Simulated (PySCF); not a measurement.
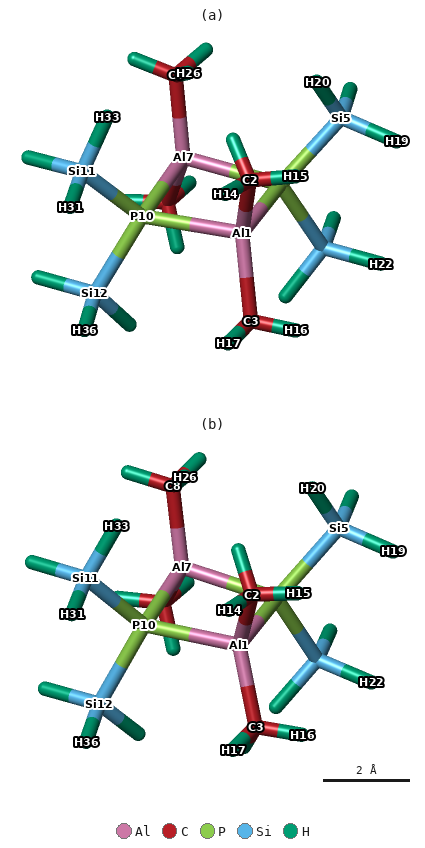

The structure of C4H24Al2P2Si4 before (top) and after (bottom) a relaxation, at one scale.

A stick model, seen at a tilt.

The start comes from GFN2-xTB. Its atoms were then displaced at random by about 0.03 Å.

Level of theory: PySCF, PBE0-D3(BJ)/def2-SVP geometry optimisation, gas phase. 

What changed between the two?

Answer. The largest move after the best rigid fit is that of an H atom, 0.32 Å. By element the largest moves are H 0.32 Å, C 0.25 Å, Si 0.16 Å, P 0.15 Å, Al 0.10 Å. Near-neighbour distances that change, for instance: Al–C 2.093 → 1.965 Å, P–Si 2.142 → 2.238 Å, Al–P 2.531 → 2.460 Å, C–H 1.172 → 1.103 Å. Bond angles that change, for instance: C–Al–C 136.7° → 125.4°, C–Al–C 134.6° → 125.3°, C–Al–P 102.0° → 110.8°. Over 8 geometry steps the energy falls by 0.849 eV.

Time and hardware: the PBE0-D3(BJ)/def2-SVP geometry optimisation behind this (36 atoms in its input) took 6.9 min (wall time) on 2 threads of Intel Xeon 6975P-C, with a peak memory of 3.7 GiB. The host was shared with other jobs, which can slow a run.
